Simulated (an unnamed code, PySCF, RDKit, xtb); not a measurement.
# C2H3Cl2: a search for the lowest isomer, part 2 of 2

Task: start from the formula C2H3Cl2 (odd number of electrons), draw up candidate structures, narrow them down in stages, and characterise the one that lies lowest at 298.15 K.

xtb, the unnamed code and PySCF; isolated molecules. The steps go on from the part before.

## (12) Free energies and the winner

Energies in kcal/mol from c548b; G adds the thermal terms to the CCSD(T)/def2-SVP + MP2/def2-TZVPP - MP2/def2-SVP energy. The columns left of the relaxed level are at the tight-binding geometries.

| label | SMILES | spin | GFN2-xTB | HF/STO-3G | r2SCAN-D4/def2-SVP | B3LYP-D3(BJ)/6-311G** | HF/def2-SVP | MP2/def2-SVP | CCSD(T)/def2-SVP + MP2/def2-TZVPP - MP2/def2-SVP | G | share at equilibrium | T1 |
| --- | --- | --- | --- | --- | --- | --- | --- | --- | --- | --- | --- | --- |
| c548b | C[C](Cl)Cl | doublet | 0.0 | 0.0 | 0.0 | 0.0 | 0.0 | 0.0 | 0.0 | 0.0 | 96.4 % | 0.013 |
| c485a | Cl[CH]CCl | doublet | 6.4 | 5.2 | 4.0 | 0.5 | 1.8 | 5.5 | 2.4 | 1.9 | 3.6 % | 0.014 |
| c345a | [CH2]C(Cl)Cl | doublet | 16.2 | 12.1 | 10.7 | 7.0 | 7.5 | 10.3 | 8.4 | 7.1 | < 0.1 % | 0.011 |

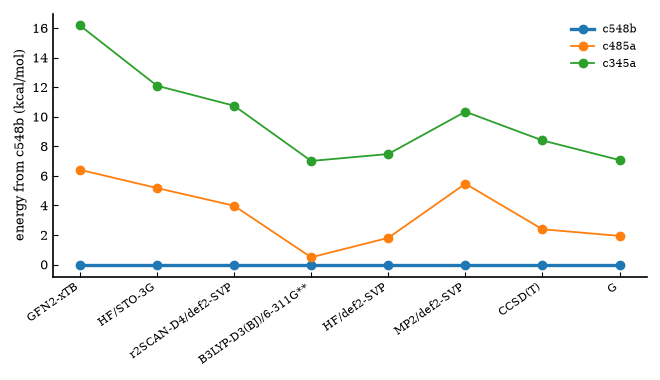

The finalists at each level, measured from c548b.

Lowest found: c548b, `C[C](Cl)Cl`, a doublet of point group Cs. Bond lengths: C1–C2 1.487 Å, C2–Cl3 1.738 Å, C2–Cl4 1.738 Å, C1–H5 1.091 Å, C1–H6 1.091 Å, C1–H7 1.099 Å. Angles: C1–C2–Cl3 118.1°, C1–C2–Cl4 118.1°, Cl3–C2–Cl4 115.6°, C2–C1–H5 109.9°, C2–C1–H6 109.9°, C2–C1–H7 111.6°, H5–C1–H6 109.0°, H5–C1–H7 108.2°, H6–C1–H7 108.2°.

```xyz
7

C    -3.5476    2.2513   -0.8423
C    -2.1889    2.0638   -0.2670
Cl   -0.8216    2.2306   -1.3272
Cl   -2.0000    0.9196    1.0279
H    -4.2791    2.3577   -0.0392
H    -3.5671    3.1490   -1.4628
H    -3.8443    1.3966   -1.4658
```

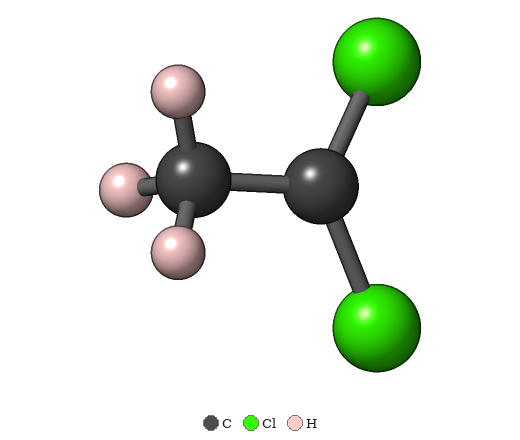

The lowest structure found, seen from a chosen angle (carbon dark grey, chlorine green, hydrogen pink).

## (13) Density, orbitals and dipole (PBE0/def2-TZVPD)

input.yaml

```yaml
crystal:
  periodic: [false, false, false]
  atoms:
    - symbol: C
      position_ang: [-3.547629, 2.251342, -0.842309]
    - symbol: C
      position_ang: [-2.188902, 2.063810, -0.266954]
    - symbol: Cl
      position_ang: [-0.821645, 2.230644, -1.327218]
    - symbol: Cl
      position_ang: [-1.999966, 0.919616, 1.027855]
    - symbol: H
      position_ang: [-4.279077, 2.357742, -0.039241]
    - symbol: H
      position_ang: [-3.567083, 3.149046, -1.462781]
    - symbol: H
      position_ang: [-3.844331, 1.396650, -1.465777]
basis:
  gaussian:
    orbitals: def2-TZVPD
output: {forces: true, orbitals: {seedname: orbitals}}
magnetization:
  spin_polarized: true
  initial_magnetization: 1
hamiltonian:
  xc: pbe0
```

Command:

```
$ dft run input.yaml --threads 2 --pin off --max-ram 4350MiB --events-out events.jsonl --progress --plain --runs-dir runs
```

Log (excerpt; [...] marks lines left out):

```text
Warning: RAYON_NUM_THREADS=2 ignored (pool sized by the plan → 2); use --threads N
Functional definition: PBE0
  name "PBE0"
[...]
1117 factors; their error is unknown
[...]
mean field -27157.70774903 eV, -998.0273516213 hartree, gradient 2.2e-5 eV, S^2 0.755501; 0 other end points of the search recorded, 0 dependent functions left out
[...]
reference -27157.70779906 eV, -998.0273534598 hartree; 25, 24 occupied and 168, 169 virtual orbitals, 1117 factors
Total energy: -27157.70779906 eV, -998.0273534598 hartree
Atom 0 at    -3.547629     2.251342    -0.842309 Å, force     0.189671    -0.033727     0.076215 eV/Å
Atom 1 at    -2.188902     2.063810    -0.266954 Å, force     0.336909    -0.333741    -0.017170 eV/Å
Atom 2 at    -0.821645     2.230644    -1.327218 Å, force    -0.540932    -0.087140     0.443799 eV/Å
Atom 3 at    -1.999966     0.919616     1.027855 Å, force    -0.051565     0.457419    -0.534131 eV/Å
Atom 4 at    -4.279077     2.357742    -0.039241 Å, force     0.020751    -0.014676     0.005937 eV/Å
Atom 5 at    -3.567083     3.149046    -1.462781 Å, force     0.023141    -0.011895     0.001227 eV/Å
Atom 6 at    -3.844331     1.396650    -1.465777 Å, force     0.022027     0.023761     0.024123 eV/Å
Dipole moment:    -0.323657     0.077344    -0.118890 e Å
```

Run time: 5.7 s. Hardware: 2 threads of Intel Xeon Platinum 8375C at 2.90GHz (Ice Lake), shared host; peak memory 0.57 GiB.

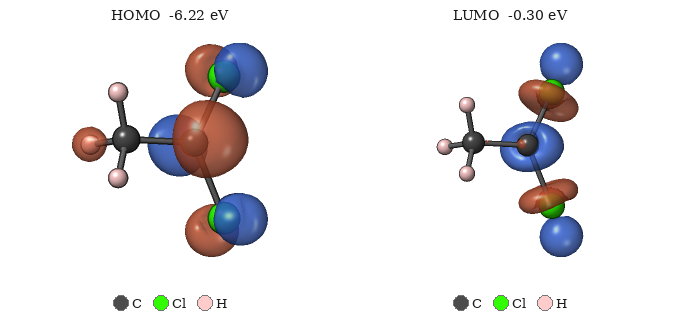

Frontier orbitals of this run (spin up), surfaces at ±0.2 Å^-3/2.

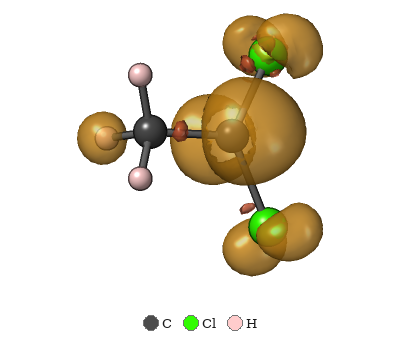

Spin density, surfaces at ±0.03 e/Å³.

## (14) Frequencies after a tight-binding relaxation (GFN2-xTB)

start.xyz

```xyz
7
c548b
C     -3.547629     2.251342    -0.842309
C     -2.188902     2.063810    -0.266954
Cl    -0.821645     2.230644    -1.327218
Cl    -1.999966     0.919616     1.027855
H     -4.279077     2.357742    -0.039241
H     -3.567083     3.149046    -1.462781
H     -3.844331     1.396650    -1.465777
```

Command:

```
$ xtb start.xyz --gfn 2 --ohess tight --uhf 1
```

Log (excerpt; [...] marks lines left out):

```text
* xtb version 6.7.1
[...]
          :  # basis functions                  31          :
[...]
          :  # electrons                        25          :
[...]
          :  Hamiltonian                  GFN2-xTB          :
[...]
          :  net charge                          0          :
          :  unpaired electrons                  1          :
[...]
   *** convergence criteria satisfied after 10 iterations ***
[...]
   *** GEOMETRY OPTIMIZATION CONVERGED AFTER 6 ITERATIONS ***
[...]
   *** convergence criteria satisfied after 3 iterations ***
[...]
         ::                     SUMMARY                     ::
         :::::::::::::::::::::::::::::::::::::::::::::::::::::
         :: total energy             -14.848034672925 Eh    ::
         :: gradient norm              0.000036436034 Eh/a0 ::
         :: HOMO-LUMO gap              4.273655899322 eV    ::
         ::.................................................::
         :: SCC energy               -14.929821255959 Eh    ::
         :: -> isotropic ES            0.005281785022 Eh    ::
         :: -> anisotropic ES         -0.000827799050 Eh    ::
         :: -> anisotropic XC          0.003193898353 Eh    ::
         :: -> dispersion             -0.004194706350 Eh    ::
         :: repulsion energy           0.081786583034 Eh    ::
         :: add. restraining           0.000000000000 Eh    ::
         :: total charge              -0.000000000000 e     ::
         :::::::::::::::::::::::::::::::::::::::::::::::::::::
[...]
        13        1.0000           -0.3306069              -8.9963 (HOMO)
        14                         -0.1735528              -4.7226 (LUMO)
[...]
     #   Z          covCN         q      C6AA      α(0)
     1   6 C        3.798    -0.119    22.785     6.797
     2   6 C        2.761     0.098    25.810     8.320
     3  17 Cl       1.066    -0.107   102.513    15.490
     4  17 Cl       1.066    -0.107   102.514    15.490
     5   1 H        0.925     0.079     1.992     2.207
     6   1 H        0.925     0.079     1.992     2.207
     7   1 H        0.924     0.078     1.997     2.210
[...]
          | TOTAL ENERGY              -14.848034672932 Eh   |
          | TOTAL ENTHALPY            -14.799095881416 Eh   |
          | TOTAL FREE ENERGY         -14.834469438754 Eh   |
          | GRADIENT NORM               0.000036452330 Eh/α |
[...]
```

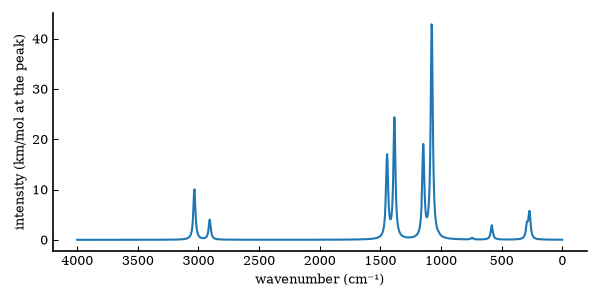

Harmonic infrared spectrum, unscaled, lines broadened by 10 cm⁻¹.

## (15) Electronic excitations (TD-CAM-B3LYP/def2-SVPD)

run.py

```python
from pyscf import gto, dft, tdscf

molecule = gto.M(
    atom=[
    ('C', (-3.547629, 2.251342, -0.842309)),
    ('C', (-2.188902, 2.063810, -0.266954)),
    ('Cl', (-0.821645, 2.230644, -1.327218)),
    ('Cl', (-1.999966, 0.919616, 1.027855)),
    ('H', (-4.279077, 2.357742, -0.039241)),
    ('H', (-3.567083, 3.149046, -1.462781)),
    ('H', (-3.844331, 1.396650, -1.465777)),
],
    verbose=3,
    max_memory=3100,
    spin=1,
    charge=0,
    basis='def2-svpd',
)

mf = dft.UKS(molecule)
mf.xc = 'cam-b3lyp'
mf = mf.density_fit(auxbasis='def2-universal-jkfit')
mf.grids.level = 2
mf.max_cycle = 100
mf.kernel()
if not mf.converged:
    mf = mf.newton().run(mf.mo_coeff, mf.mo_occ)

energy = mf.e_tot
print(f'total energy: {energy:.8f} hartree')

td = mf.TDA()
td.nstates = 5
td.kernel()
td.analyze()
roots = td.e * 27.211386
osc = td.oscillator_strength()
print('state   eV      nm      f')
for i, (w, f) in enumerate(zip(roots, osc), 1):
    print('%3d %9.4f %8.1f %9.5f' % (i, w, 1239.842 / w, f))
```

Command:

```
$ OMP_NUM_THREADS=2 python run.py
```

Log:

```text
WARN: HOMO -0.139294379526914 >= LUMO -0.139294379526915

converged SCF energy = -998.012687331031  <S^2> = 0.75499121  2S+1 = 2.004985
total energy: -998.01268733 hartree
Excitation energies (eV)
[4.34271837 5.31847183 5.39079484 5.71066205 5.85057228]

** Excitation energies and oscillator strengths **
state   eV      nm      f
  1    4.3427    285.5   0.00229
  2    5.3185    233.1   0.00003
  3    5.3908    230.0   0.00321
  4    5.7107    217.1   0.00018
  5    5.8506    211.9   0.06789
```

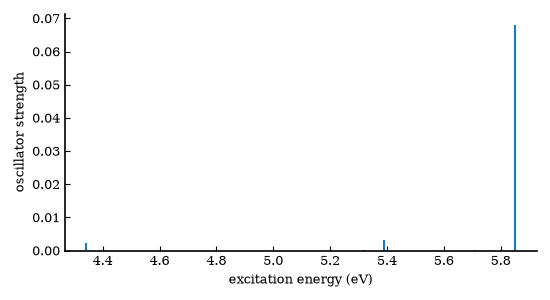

Vertical excitations as sticks.

The roots found:

| excited state | energy (eV) | strength |
| --- | --- | --- |
| 1 | 4.343 | 0.0023 |
| 2 | 5.318 | 0.0000 |
| 3 | 5.391 | 0.0032 |
| 4 | 5.711 | 0.0002 |
| 5 | 5.851 | 0.0679 |

## (16) The cation at the same geometry (PBE0/def2-TZVPD)

input.yaml

```yaml
crystal:
  periodic: [false, false, false]
  atoms:
    - {symbol: C, position_ang: [-3.547629, 2.251342, -0.842309]}
    - {symbol: C, position_ang: [-2.188902, 2.063810, -0.266954]}
    - {symbol: Cl, position_ang: [-0.821645, 2.230644, -1.327218]}
    - {symbol: Cl, position_ang: [-1.999966, 0.919616, 1.027855]}
    - {symbol: H, position_ang: [-4.279077, 2.357742, -0.039241]}
    - {symbol: H, position_ang: [-3.567083, 3.149046, -1.462781]}
    - {symbol: H, position_ang: [-3.844331, 1.396650, -1.465777]}
basis:
  gaussian: {orbitals: def2-TZVPD}
total_charge: 1
hamiltonian: {xc: pbe0}
```

Command:

```
$ dft run input.yaml --threads 2 --pin off --max-ram 4350MiB --events-out events.jsonl --progress --plain --runs-dir runs
```

Log:

```text
Warning: RAYON_NUM_THREADS=2 ignored (pool sized by the plan → 2); use --threads N
[... 2 set-up lines as earlier in the session ...]
  parameter a = 0.25
  parameter kappa = 0.804
  parameter beta = 0.06672455060314922
  exchange = (1 - a)*pbe_x(kappa = kappa, mu = beta*pi^2/3) + a*exact_x
  correlation = pbe_c(beta = beta)
1117 factors; their error is unknown
mean field evaluation 1: about -27141.7719 eV, gradient 5.8e1 eV
mean field evaluation 2: about -27135.1702 eV, gradient 7.3e1 eV
mean field evaluation 4: about -27149.2617 eV, gradient 5.4e0 eV
mean field evaluation 8: about -27149.3294 eV, gradient 5.6e-2 eV
mean field evaluation 16: about -27149.3780 eV, gradient 8.1e-5 eV
mean field -27149.37801269 eV, -997.7212394569 hartree, gradient 8.1e-5 eV, S^2 0.000000; 0 other end points of the search recorded, 0 dependent functions left out
reference -27149.37804973 eV, -997.7212408182 hartree; 24, 24 occupied and 169, 169 virtual orbitals, 1117 factors
Total energy: -27149.37804973 eV, -997.7212408182 hartree
```

It took 2.3 s on 2 threads of Intel Xeon Platinum 8375C at 2.90GHz (Ice Lake), shared host.

Difference from the parent: 8.33 eV. Only this spin of the product was run; a higher spin can lie lower.

## (17) The anion at the same geometry (PBE0/def2-TZVPD)

input.yaml

```yaml
crystal:
  periodic: [false, false, false]
  atoms:
    - symbol: C
      position_ang: [-3.547629, 2.251342, -0.842309]
    - symbol: C
      position_ang: [-2.188902, 2.063810, -0.266954]
    - symbol: Cl
      position_ang: [-0.821645, 2.230644, -1.327218]
    - symbol: Cl
      position_ang: [-1.999966, 0.919616, 1.027855]
    - symbol: H
      position_ang: [-4.279077, 2.357742, -0.039241]
    - symbol: H
      position_ang: [-3.567083, 3.149046, -1.462781]
    - symbol: H
      position_ang: [-3.844331, 1.396650, -1.465777]
basis:
  gaussian:
    orbitals: def2-TZVPD
total_charge: -1
hamiltonian:
  xc: pbe0
scf:
  lower_state_search: off
```

Command:

```
$ dft run input.yaml --threads 2 --pin off --max-ram 4350MiB --events-out events.jsonl --progress --plain --runs-dir runs
```

Log (excerpt; [...] marks lines left out):

```text
Warning: RAYON_NUM_THREADS=2 ignored (pool sized by the plan → 2); use --threads N
[... 2 set-up lines as earlier in the session ...]
[...]
1117 factors; their error is unknown
[...]
mean field -27157.97493796 eV, -998.0371706336 hartree, gradient 4.5e-6 eV, S^2 0.000000; 0 other end points of the search recorded, 0 dependent functions left out
reference -27157.97497524 eV, -998.0371720033 hartree; 25, 25 occupied and 168, 168 virtual orbitals, 1117 factors
Total energy: -27157.97497524 eV, -998.0371720033 hartree
Checks for a lower state left out: stability, starts, cluster_reference, orbital_swaps, neighbouring_geometries, increment
```

Run time: 1.8 s. Hardware: 2 threads of Intel Xeon Platinum 8375C at 2.90GHz (Ice Lake), shared host.

Parent less the species with the added electron: 0.27 eV.

## (18) The quartet at the same geometry (PBE0/def2-TZVPD)

input.yaml

```yaml
crystal:
  periodic: [false, false, false]
  atoms:
    - {symbol: C, position_ang: [-3.547629, 2.251342, -0.842309]}
    - {symbol: C, position_ang: [-2.188902, 2.063810, -0.266954]}
    - {symbol: Cl, position_ang: [-0.821645, 2.230644, -1.327218]}
    - {symbol: Cl, position_ang: [-1.999966, 0.919616, 1.027855]}
    - {symbol: H, position_ang: [-4.279077, 2.357742, -0.039241]}
    - {symbol: H, position_ang: [-3.567083, 3.149046, -1.462781]}
    - {symbol: H, position_ang: [-3.844331, 1.396650, -1.465777]}
basis:
  gaussian:
    orbitals: def2-TZVPD
hamiltonian:
  xc: {name: PBE0}
magnetization:
  spin_polarized: true
  initial_magnetization: 3
```

Command:

```
$ dft run input.yaml --threads 2 --pin off --max-ram 4350MiB --events-out events.jsonl --progress --plain --runs-dir runs
```

Log (excerpt; [...] marks lines left out):

```text
Warning: RAYON_NUM_THREADS=2 ignored (pool sized by the plan → 2); use --threads N
[... 7 set-up lines as earlier in the session ...]
1117 factors; their error is unknown
mean field evaluation 1: about -27143.5836 eV, gradient 3.9e1 eV
mean field evaluation 2: about -27121.7528 eV, gradient 7.0e1 eV
mean field evaluation 4: about -27151.0290 eV, gradient 5.1e0 eV
mean field evaluation 8: about -27151.1520 eV, gradient 1.4e-1 eV
mean field evaluation 16: about -27151.2018 eV, gradient 3.2e-3 eV
mean field evaluation 32: about -27151.2018 eV, gradient 2.4e-5 eV
mean field -27151.20177208 eV, -997.7882613784 hartree, gradient 2.9e-6 eV, S^2 3.760370; 6 other end points of the search recorded, 0 dependent functions left out
reference -27151.20181983 eV, -997.7882631332 hartree; 26, 23 occupied and 167, 170 virtual orbitals, 1117 factors
Total energy: -27151.20181983 eV, -997.7882631332 hartree
```

It took 19 s on 2 threads of Intel Xeon Platinum 8375C at 2.90GHz (Ice Lake), shared host; peak memory 0.8 GiB.

It lies 6.51 eV above the doublet.

## (19) Stability of the SCF solution (PBE0/def2-SVP)

calc.py

```python
# C[C](Cl)Cl
from pyscf import gto, dft

system = gto.Mole()
system.atom = '''
C     -3.547629     2.251342    -0.842309
C     -2.188902     2.063810    -0.266954
Cl    -0.821645     2.230644    -1.327218
Cl    -1.999966     0.919616     1.027855
H     -4.279077     2.357742    -0.039241
H     -3.567083     3.149046    -1.462781
H     -3.844331     1.396650    -1.465777
'''
system.max_memory = 3100
system.spin = 1
system.verbose = 3
system.basis = 'def2-svp'
system.build()

myscf = dft.UKS(system)
myscf.xc = 'pbe0'
myscf = myscf.density_fit(auxbasis='def2-universal-jkfit')
myscf.max_cycle = 100
myscf.grids.level = 3
myscf.kernel()
if not myscf.converged:
    myscf = myscf.newton().run(myscf.mo_coeff, myscf.mo_occ)

e_final = myscf.e_tot
print('E = %.10f Eh' % e_final)
mo_i, mo_e, stable_i, stable_e = myscf.stability(internal=True, external=True, return_status=True)
print('stable: internal', stable_i, 'external', stable_e)
```

Command:

```
$ OMP_NUM_THREADS=2 python calc.py
```

Log:

```text
WARN: HOMO -0.153723441247243 >= LUMO -0.153723441247243

converged SCF energy = -997.620573272765  <S^2> = 0.75444586  2S+1 = 2.0044409
E = -997.6205732728 Eh
<class 'pyscf.df.df_jk.DFUKS'> wavefunction is stable in the internal stability analysis
<class 'pyscf.df.df_jk.DFUKS'> wavefunction is stable in the real -> complex stability analysis
<class 'pyscf.df.df_jk.DFUKS'> wavefunction has an UHF/UKS -> GHF/GKS instability
stable: internal True external False
```

The stability test raises a flag; for an open shell a flag towards a general spinor solution can be the free rotation of the spin.

## (20) What came out

The summary covers parts 1 to 2.

```
                                                        quantity                                                                   value
                                          lowest structure found                                                 C[C](Cl)Cl, doublet, Cs
                                                   next finalist                            Cl[CH]CCl, doublet, 1.9 kcal/mol higher in G
                       share at equilibrium, among the finalists                                                                  96.4 %
                                                          funnel  12 starts, 8 minima at GFN2-xTB, 4 screening runs, 3 relaxed, 3 ranked
harmonic wavenumbers, lowest and highest (B3LYP-D3(BJ)/6-311G**)                                                       181 and 3121 cm⁻¹
                             rotational constants, same geometry                                            0.2169, 0.1071, 0.07318 cm⁻¹
                                 dipole moment (PBE0/def2-TZVPD)                                                                  1.70 D
            HOMO energy (highest over α and β) (PBE0/def2-TZVPD)                                                                -6.22 eV
             LUMO energy (lowest over α and β) (PBE0/def2-TZVPD)                                                                -2.00 eV
                      lowest excitation (TD-CAM-B3LYP/def2-SVPD)                                                     4.34 eV (f = 0.002)
                    strongest of the states computed, same level                                                     5.85 eV (f = 0.068)
              vertical ionisation energy (to the singlet cation)                                                                 8.33 eV
                                      vertical electron affinity                                                                 0.27 eV
                                   vertical quartet less doublet                                                                +6.51 eV
```

What this shows: The search ends on `C[C](Cl)Cl`. The margin, 1.9 kcal/mol, is modest. GFN2-xTB, HF/STO-3G, r2SCAN-D4/def2-SVP, B3LYP-D3(BJ)/6-311G**, HF/def2-SVP and MP2/def2-SVP already put its bonding pattern lowest among the structures in one piece. The stability test raises a flag; for an open shell a flag towards a general spinor solution can be the free rotation of the spin. Lowest found is not proven lowest: the search is finite, and each finalist counts with one conformer. Patterns outside the rules of the enumeration were met only by chance.
